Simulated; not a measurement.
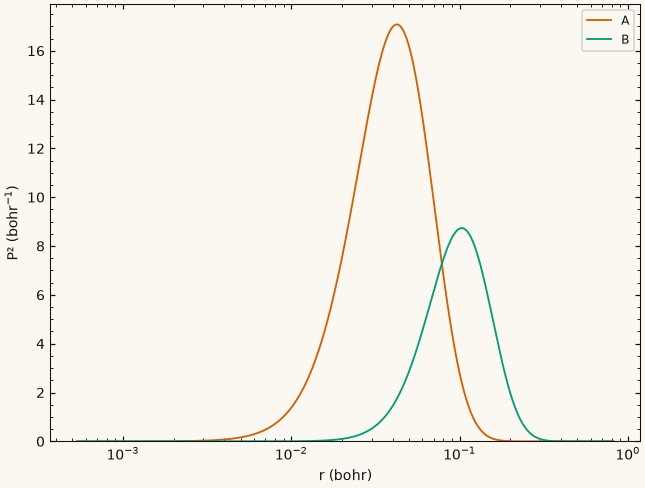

The plutonium ion Pu⁷²⁺ in the configuration [Ar] 3d2 4s2 (3d3/2: 2). Theory: Dirac Kohn-Sham, PBE, spin-unpolarised, spherical densities, point nucleus (computed with the in-house radial solver).

The plot shows the radial probability densities P² (large components) of 2p3/2 and 3d3/2.

Which curve belongs to which orbital?

Answer. A is 2p3/2; B is 3d3/2. 2p3/2: outer maximum at 0.0423 bohr, ⟨r⟩ = 0.0542 bohr, 0 nodes, eigenvalue −23.72 keV; 3d3/2: outer maximum at 0.103 bohr, ⟨r⟩ = 0.122 bohr, 0 nodes, eigenvalue −9198 eV.

Run time: the run behind this took 0.07 s (wall time) on one thread (processor not recorded).
